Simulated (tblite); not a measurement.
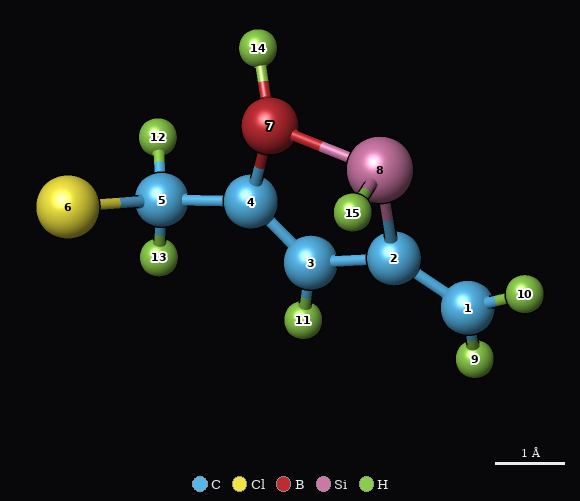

Starting structure of C$_{5}$H$_{7}$BClSi (multiplicity 2). A ball-and-stick model, seen from a free direction.

Computed with tblite 0.8.0, GFN2-xTB geometry optimisation, gas phase.

```xyz
15

C    -2.4850   -1.0876    0.3190
C    -1.4347   -0.3438    0.0424
C    -0.0327   -0.7122    0.2357
C     0.8492    0.1934    0.0871
C     2.3414   -0.0888    0.2713
Cl    3.2143    0.2842   -1.2402
B     0.3868    1.6273   -0.2642
Si   -1.5045    1.3700   -0.6324
H    -2.4223   -2.0891    0.7240
H    -3.4775   -0.6291    0.1160
H     0.2004   -1.7764    0.4873
H     2.7322    0.5103    1.1044
H     2.4995   -1.1449    0.5259
H     0.7958    2.5777    0.3037
H    -1.6674    1.3171   -2.1019
```

What does the optimiser find from here?

The largest move after the best rigid fit is that of H15, 1.64 Å. By element the largest moves are H 1.64 Å, Cl 0.79 Å, C 0.35 Å, Si 0.15 Å, B 0.12 Å. Among the contacts that change: C3–C4 1.273 → 1.366 Å, C2–Si8 1.843 → 1.901 Å, B7–Si8 1.944 → 1.890 Å, C4–C5 1.530 → 1.494 Å. Bond angles that change, for instance: B7–Si8–H15 107.5° → 154.1°, Si8–B7–H14 122.3° → 133.3°, C2–C1–H10 116.2° → 121.8°. Among other motions, torsion angles change about C4–C5 by about 25°. The energy falls by 1.261 eV in 117 geometry steps. Cost: 0.84 s on 1 thread of Arm Neoverse V2, with other jobs on the host.

The structure at the end:

```xyz
15

C    -2.4164   -1.2252    0.0038
C    -1.3971   -0.3675   -0.0677
C    -0.0315   -0.7040    0.2690
C     0.9173    0.2721    0.1534
C     2.3415   -0.0626    0.4564
Cl    3.1937   -0.4839   -1.0790
B     0.4718    1.6749   -0.3323
Si   -1.3846    1.4543   -0.6122
H    -2.2877   -2.2486    0.3278
H    -3.4207   -0.9370   -0.2608
H     0.2037   -1.7081    0.5984
H     2.8860    0.7848    0.8710
H     2.4455   -0.9354    1.1026
H     1.1989    2.5833   -0.4519
H    -2.7250    1.9109   -1.0005
```

After the run, drawn alike:

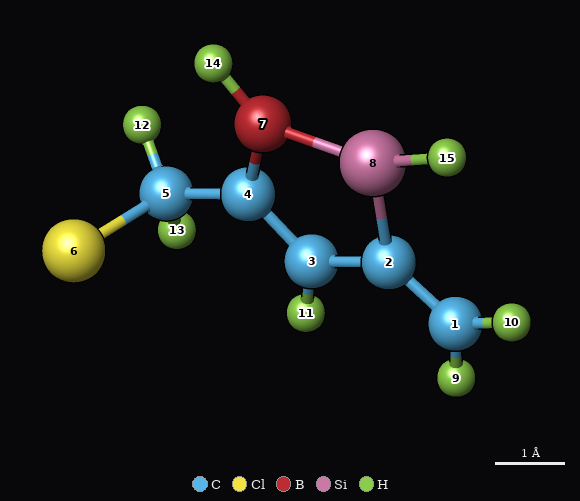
